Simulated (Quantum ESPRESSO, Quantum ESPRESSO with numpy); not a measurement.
# AlN (6H polytype, cell built by hand): Seebeck coefficient, 600 K against p-type doping, fitted and tested on a withheld row

System: AlN (6H polytype, cell built by hand), 6 Al and 6 N in the cell, space group P6_3mc. Cell as run: a = 3.102, b = 3.102, c = 15.116 Å, angles 90.0, 90.0, 120.0°, 12 atoms. From the study “Band extrema and thermoelectric coefficients of AlN (6H polytype, cell built by hand)”.

Method: DFT PBEsol, scalar-relativistic, plane waves, GBRV ultrasoft pseudopotentials (Quantum ESPRESSO 7.5). Settings shared by all rows: cutoff 45 Ry. Semilocal functionals usually give gaps that are too small, and light masses that are too light along with them. The cell was built by hand with ideal stacking and relaxed free-standing, without a substrate.

Mean of the diagonal.

The table, with one value held back:

```
p-type doping (cm⁻³)  Seebeck coefficient, 600 K (μV/K)
            1.000e17                              989.9
            1.000e18                              791.5
            3.000e18                              696.8
            1.000e19                              593.2
            3.000e19                              498.9
            1.000e20                                  ?
            3.000e20                              304.6
            1.000e21                              209.4
```

**Question.** What Seebeck coefficient, 600 K should the row at p-type doping = 1.000e20 cm⁻³ hold? Fit a suitable law to the other rows.

**Law.** For a non-degenerate semiconductor the Seebeck coefficient moves by (k/e) ln 10 = 198 μV/K for each decade of carriers, a straight line in log10 n. Only rows with |S| over 200 μV/K (a picked bound, near the onset of degeneracy) and past any maximum of |S| are used. In symbols, S = c0 + c1 log10 n, with Seebeck coefficient, 600 K in μV/K.

**Fit.** Least squares on 7 rows: the means are 19.0616 for log10 n and 583.471 for the value; the sums about the means are Sxx = 11.656 and Sxy = -2280.53. So c1 = Sxy/Sxx = -195.652 and c0 = 583.471 − c1 × 19.0616 = 4312.91.

```csv
p-type doping (cm⁻³),log10 n,computed,fit,computed − fit
1.000e17,17,989.9,986.83,3.07
1.000e18,18,791.5,791.17,0.33
3.000e18,18.477,696.8,697.85,-1.05
1.000e19,19,593.2,595.52,-2.32
3.000e19,19.477,498.9,502.20,-3.30
3.000e20,20.477,304.6,306.54,-1.94
1.000e21,21,209.4,204.22,5.18
```

The slope is -196 μV/K a decade, 99 % of the non-degenerate 198.

**Prediction.** At p-type doping = 1.000e20 cm⁻³, log10 n = 20, so the law predicts 399.87 μV/K. The computed value is 396.3 μV/K, 3.57 below the prediction (0.9 % of it). The row lies between fitted rows, so this is an interpolation. The miss is about equal to the rms residual of the fit, 2.87.

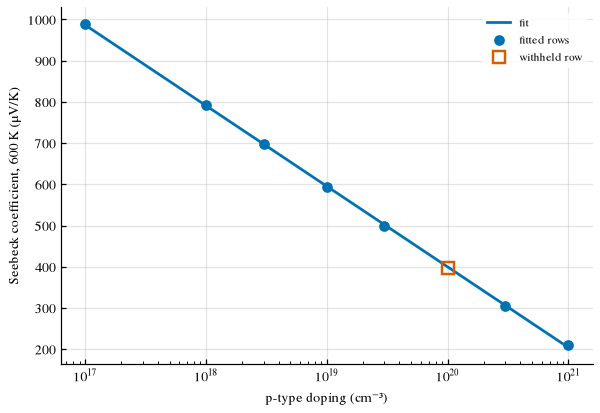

The rows, the fitted law and the withheld row.

Wall times in the study that this comes from, which may hold more runs than are used here (Quantum ESPRESSO's pw.x, PBEsol, AlN, 12 atoms, cutoff 45 Ry), all on 4 MPI ranks of Arm Neoverse V1, shared host:

| run | k-mesh | dense mesh | runs | wall time |
| --- | --- | --- | --- | --- |
| SCF | 6×6×2 | – | 1 | 14 s |
| cell relaxation | 9×9×2 | – | 1 | 2.2 min |
| SCF | 9×9×2 | – | 1 | 24 s |
| states at fixed density | 18×18×4 | 18×18×4 | 1 | 68 s |
| bands at fixed density | – | – | 2 | 44 s to 1.9 min each |

Each time is that of one step. Some steps read the files of earlier runs, which need not all be listed here.

[Launcher and loader lines and one remark on files are left out of these logs.]

[Logs are printed without paths, hosts, clocks, repeated set-up lines and the standing remarks that a program may print on its own settings, such as how far it seeks lower states.]

[Hosts, paths, dates, database ids (printed as entryN), source tags and the programs' standing remarks are cut or masked in the printed files.]
